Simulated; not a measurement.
# The I–V curve of a NbC/WS2/TaN junction, part 5 of 6

Wanted: I(V) for NbC/WS2/TaN. The lower electrode is NbC rock salt(111), the upper one TaN rock salt(111); the barrier is WS2 2H layers (two layers in the relaxed core). In the first transport cell, after relaxation, the nearest pair of electrode and barrier is C–S at 3.21 Å, at a slant, too long for a bond, at the lower face and Ta–S at 2.47 Å, along the normal, at the upper one. A gap without bonds adds to the barrier. All share a net of side 3.182 Å, which strains the lower electrode by +0.0 %, the upper one by +1.8 % and the barrier by +0.4 %, against typed lattice constants near PBE's. The first steps treat the bulk electrodes alone.

PBE+D3(BJ) DFT, plane waves, PAW files (the session's first sound run).

So far. Step 4 (Relaxing the interfaces): The largest force component on a free atom ends at 0.012 eV/Å. At one or more of this run's solves the program warned of density in the dipole ramp over its bound, where dipole, forces and levels can be off. Step 5 (Current under bias): All 5 points reached self-consistency. On every other mesh point the currents change by up to 34 %. The leads' potential repeats within 33 meV.

## 6. The open system: T(E)

This step: PBE DFT, plane waves, PAW files; ballistic transmission by layer matching between semi-infinite leads.

System of this step: NbC/WS2/TaN. The cell holds 36 atoms: 8 C, 7 Nb, 4 S, 2 W, 8 Ta and 7 N. Its edges and angles: a = 3.182 Å, b = 3.182 Å, c = 62.967 Å, α = 90.0°, β = 90.0°, γ = 120.0°. Regions: left electrode, 15 atoms (8 C and 7 Nb); barrier, 6 atoms (4 S and 2 W); right electrode, 15 atoms (8 Ta and 7 N). Vacuum lies along c.

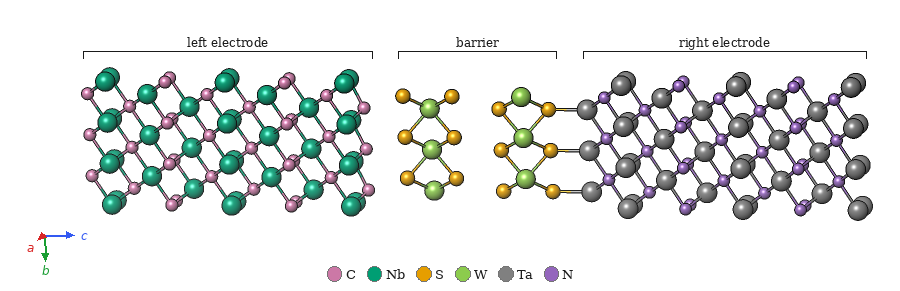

The cell of this step (carbon pink, niobium teal, sulfur orange, tungsten green, tantalum grey, nitrogen purple). Bonds to atoms that aren't drawn are left out. 1×3×1 cells are drawn. Some periodic images of atoms are drawn too.

The relaxed core is set between ideal electrode layers (this cell holds 6 atomic planes between the electrodes; where that differs from the relaxed slab, whole periods were copied in or cut out without a new relaxation), which the solver continues as semi-infinite leads. A wide energy window on a coarse mesh (12×12) shows where the Fermi level lies against the barrier's bands; the projected density of states shows how far the metals' states reach in.

File input.yaml:

```yaml
crystal:
  lattice:
    - [3.182, 0.0, 0.0]
    - [-1.591, 2.7556928348, 0.0]
    - [0.0, 0.0, 62.9669509842]
  atoms:
    - { symbol: C, position: [0.66666667, 0.33333333, 0.1111694292] }
    - { symbol: Nb, position: [0.0, 0.0, 0.1314036173] }
    - { symbol: C, position: [0.33333333, 0.66666667, 0.1516378053] }
    - { symbol: Nb, position: [0.66666667, 0.33333333, 0.1718719934] }
    - { symbol: C, position: [0.0, 0.0, 0.1921061814] }
    - { symbol: Nb, position: [0.33333333, 0.66666667, 0.2123403695] }
    - { symbol: C, position: [0.66666667, 0.33333333, 0.2325745576] }
    - { symbol: Nb, position: [0.0, 0.0, 0.2528087456] }
    - { symbol: C, position: [0.33333333, 0.66666667, 0.2730429337] }
    - { symbol: Nb, position: [0.66666667, 0.33333333, 0.2932771217] }
    - { symbol: C, position: [0.0, 0.0, 0.3135113098] }
    - { symbol: Nb, position: [0.33333333, 0.66666667, 0.3337454979] }
    - { symbol: C, position: [0.66666667, 0.33333333, 0.3539796859] }
    - { symbol: Nb, position: [0.0, 0.0, 0.374213874] }
    - { symbol: C, position: [0.33333333, 0.66666667, 0.3895182339] }
    - { symbol: S, position: [0.66666667, 0.33333333, 0.4313909942] }
    - { symbol: W, position: [0.33333333, 0.66666667, 0.4562840141] }
    - { symbol: S, position: [0.66666667, 0.33333333, 0.4810669585] }
    - { symbol: S, position: [0.33333333, 0.66666667, 0.5267015584] }
    - { symbol: W, position: [0.66666667, 0.33333333, 0.5514633647] }
    - { symbol: S, position: [0.33333333, 0.66666667, 0.5767774496] }
    - { symbol: Ta, position: [0.33333333, 0.66666667, 0.6160424392] }
    - { symbol: "N", position: [0.66666667, 0.33333333, 0.6359191579] }
    - { symbol: Ta, position: [0.0, 0.0, 0.655373882] }
    - { symbol: "N", position: [0.33333333, 0.66666667, 0.674828606] }
    - { symbol: Ta, position: [0.66666667, 0.33333333, 0.6942833301] }
    - { symbol: "N", position: [0.0, 0.0, 0.7137380542] }
    - { symbol: Ta, position: [0.33333333, 0.66666667, 0.7331927782] }
    - { symbol: "N", position: [0.66666667, 0.33333333, 0.7526475023] }
    - { symbol: Ta, position: [0.0, 0.0, 0.7721022264] }
    - { symbol: "N", position: [0.33333333, 0.66666667, 0.7915569504] }
    - { symbol: Ta, position: [0.66666667, 0.33333333, 0.8110116745] }
    - { symbol: "N", position: [0.0, 0.0, 0.8304663986] }
    - { symbol: Ta, position: [0.33333333, 0.66666667, 0.8499211227] }
    - { symbol: "N", position: [0.66666667, 0.33333333, 0.8693758467] }
    - { symbol: Ta, position: [0.0, 0.0, 0.8888305708] }
kpoints:
  mp_grid: { grid: [12, 12, 1] }
scf:
  occupations: { method: fermi_dirac, width: 0.1 }
  max_iter: 150
hamiltonian:
  xc: pbe
output:
  transmission:
    kmesh: [12, 12]
    e_range: [-2.5, 2.5]
    de: 0.1
    leads: [[6, 8], [28, 30]]
  dos: { projected: true, e_range: [-6, 5], de: 0.05 }
  write_potential: true
  write_density: true
  volumetric_format: npy
```

Run with:

```sh
$ dft run input.yaml --threads 4 --pin off --max-ram 16384MiB --backend cpu --events-out ev --progress --plain --runs-dir out
```

Numbers of over 12 decimals in the logs are rounded to 6 here.

The program printed:

```text
[...]
Crystal: 36 atoms, lattice volume = 552.133 Å³
Basis set: ecut = 420 eV, 10867 PW (Γ)
Bands: 193, of which v1, the nominal top of the filled ones, is band 157 counted from 1 (156 counted from 0)
Symmetry: 6 space group operations
[...]
k-points: 19 of 144 (time reversal used)
[...]
SCF iter   1: F=—  HF=-140414.037363 eV  |F-HF|=—  |Δ(HF+E_count)|=         —  Δρ=1.50e-2  dr2=1.24e2  ethr=1.77e-3  ⟨swp⟩=7.7  Hψ=17415  notcnv=0
[...]
SCF iter  15: F=-140413.224191 eV  HF=-140413.224191 eV  |F-HF|=1.70e-8  |Δ(HF+E_count)|=   1.70e-8  Δρ=7.62e-7  dr2=2.00e-8  ethr=3.18e-11  ⟨swp⟩=10.5  Hψ=12500  notcnv=0
SCF 1 converged in 15 iterations: F = -140413.224191 eV  dr2 = 2.00e-8
[...]
transmission: 132 of 1292 steps passed
transmission: 260 of 1292 steps passed
[...]
transmission: 1292 of 1292 steps passed
[...]
SCF converged after 15 iterations
Free energy (F): -140413.224191 eV
[...]
Internal energy: -140412.762363 eV  (E = F + TS)
E sigma→0 (E₀):  -140412.993277 eV
Entropy (-TS):   -0.461828 eV (-12.829 meV/atom)
Fermi energy:    12.960014 eV
[...]
--- Band table (eV; the first three rows and the last of 19) ---
  k-point 0: bands = [... 153 lower, 12.3253, 12.3253, 12.4438, 12.4607, 12.4607, 12.4810, 12.4810, 12.8821, ... 32 higher]
  k-point 1: bands = [... 153 lower, 12.0062, 12.1947, 12.2569, 12.3511, 12.4840, 12.6256, 12.7233, 12.7861, ... 32 higher]
  k-point 2: bands = [... 153 lower, 12.2129, 12.3609, 12.4315, 12.4542, 12.5319, 12.5355, 12.7316, 12.9455, ... 32 higher]
  k-point 18: bands = [... 153 lower, 12.5995, 12.7410, 12.8626, 13.1369, 13.2472, 13.5188, 13.6047, 13.7497, ... 32 higher]
--- Transmission ---
  basis      : 85 plane waves across, 68 finite elements along
  points     : 19, standing for a mesh of 12 x 12
  energies   : 51 from -2.500000 to 2.500000 eV about the Fermi level, 0.100000 eV apart; the leads are filled to 0.000000 eV, and channels, transmission and decay are at 0.000000 eV
  crystal 0  : C1Nb1, at the sites [6, 8], period 2.5482 Å, over 17.84 Å; its Hamiltonian steps by up to 10.8 meV
    offset         : up to 0.0000 Å between an atom of the period and one for which it stands
    channels       : 1.375000e0 a spin
    conductance    : none, the energies end too early or step too widely for 300 K: set another output.transmission.e_range or a lower de, or, where they end at an eighth of basis.ecutwfc, a higher one
    slowest decay  : 0.3067 /Å at (0.3333, 0.3333)
  crystal 1  : Ta1N1, at the sites [28, 30], period 2.4500 Å, over 17.15 Å; its Hamiltonian steps by up to 41.3 meV: too much for a lead, lay more layers or, if its atoms are ordered, name the step of that order
[...]
channels       : 1.916667e0 a spin
[...]
junction   : crystal 0 to crystal 1, 16.03 to 46.07 Å
    transmission   : 5.176243e-4 a spin
[...]
```

Run time: 4.1 min. Hardware: 4 threads of Arm Neoverse V1, shared host; peak memory 3.8 GiB.

This step gave:

```
free energy                                         : -140413.2242 eV
Fermi energy                                        : 12.96 eV
level to which the leads are filled                 : 0 eV from the Fermi level
transmission at the Fermi level (a spin, zone mean) : 5.18e-4
channels of the lower lead                          : 1.375
channels of the upper lead                          : 1.917
potential step in the lower lead                    : 10.8 meV
potential step in the upper lead                    : 41.3 meV
```

One spin. Transmission, zone mean against energy, zero at the Fermi level:

```csv
energy (eV),"transmission, zone mean"
-2.500,0.0276
-2.000,9.7e-4
-1.500,0.0309
-1.400,0.0550
-1.000,0.0310
-0.500,0.00262
0.000,5.2e-4
0.500,0.00109
1.000,0.00371
1.500,0.0278
2.000,0.0712
2.200,0.133
2.500,0.182
```

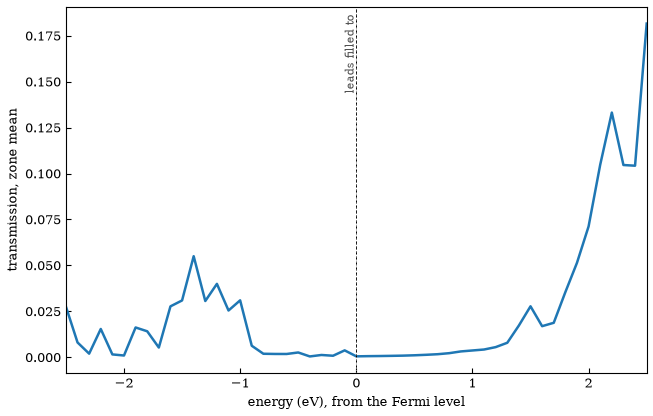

Transmission, zone mean against energy.

One spin. The open channels, zone mean by energy, zero at the Fermi level:

```csv
energy (eV),lower lead,upper lead
-2.5000,0.75,0.938
-2.3000,0.625,1.03
-2.0000,0.375,1.24
-1.8000,0.375,1.33
-1.5000,0.5,1.38
-1.3000,0.632,1.46
-1.0000,0.979,1.62
-0.8000,0.965,1.75
-0.5000,1.01,1.71
-0.3000,1.26,1.92
0.0000,1.38,1.92
0.2000,1.38,2.06
0.5000,1.39,1.93
0.7000,1.64,2.26
1.0000,1.85,2.51
1.2000,1.81,2.60
1.5000,1.64,3.22
1.7000,1.97,3.23
2.0000,2.43,3.60
2.2000,2.12,3.70
2.5000,1.94,3.31
```

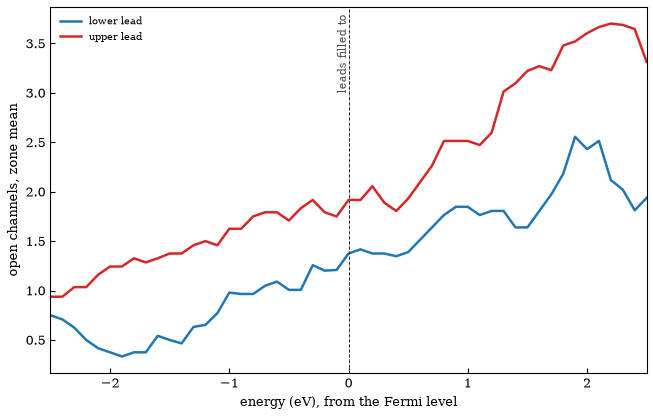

Open channels, zone mean, plotted against energy.

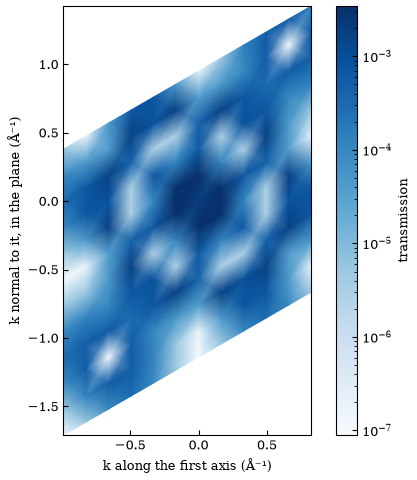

Transmission over k1 and k2. At 0.0000 eV from the Fermi level; zeros and values more than six decades under the largest are shown at that floor.

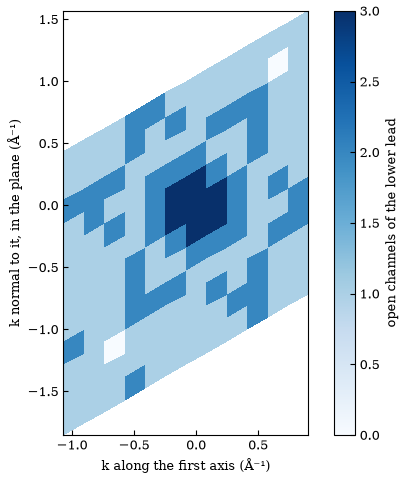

Open channels of the lower lead over k1 and k2. At 0.0000 eV from the Fermi level.

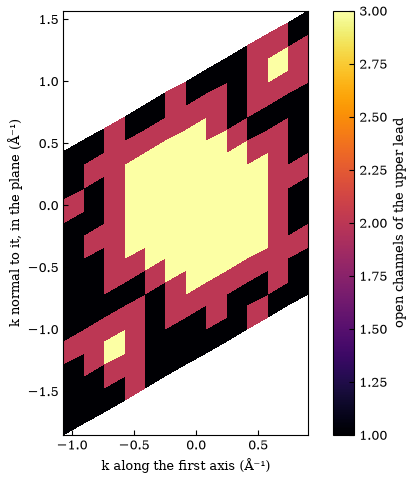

Open channels of the upper lead over k1 and k2. At 0.0000 eV from the Fermi level.

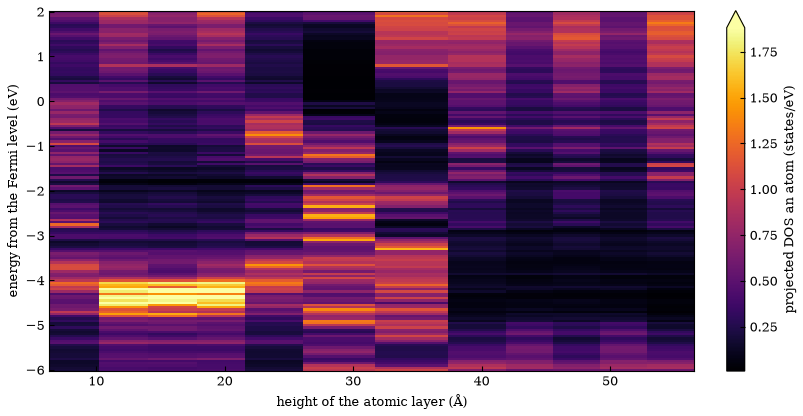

Projected DOS an atom over height of the atomic layer and energy from the Fermi level. Layers: C Nb C Nb C Nb C Nb C Nb C Nb C Nb C S W S S W S Ta N Ta N Ta N Ta N Ta N Ta N Ta N Ta; projections on atoms miss part of the total, and the computed bands can run out at the top of the range; a column is the mean of 3 neighbouring layers, the last of those left over.

At the Fermi level the transmission is 5.2e-4, as a zone mean for one spin on this coarse mesh. At the Fermi level the layers of this cell's barrier hold from 0.033 to 0.20 states an eV and atom. In the worse lead the potential repeats within 41 meV, which the program flags as too much for a lead, so G carries that doubt.

(Part 5 of 6 ends here.)

[Logs are printed without paths, hosts, clocks, repeated set-up lines and the standing remarks that a program may print on its own settings, such as how far it seeks lower states.]

[Hosts, paths, dates, database ids (printed as entryN), source tags and the programs' standing remarks are cut or masked in the printed files.]
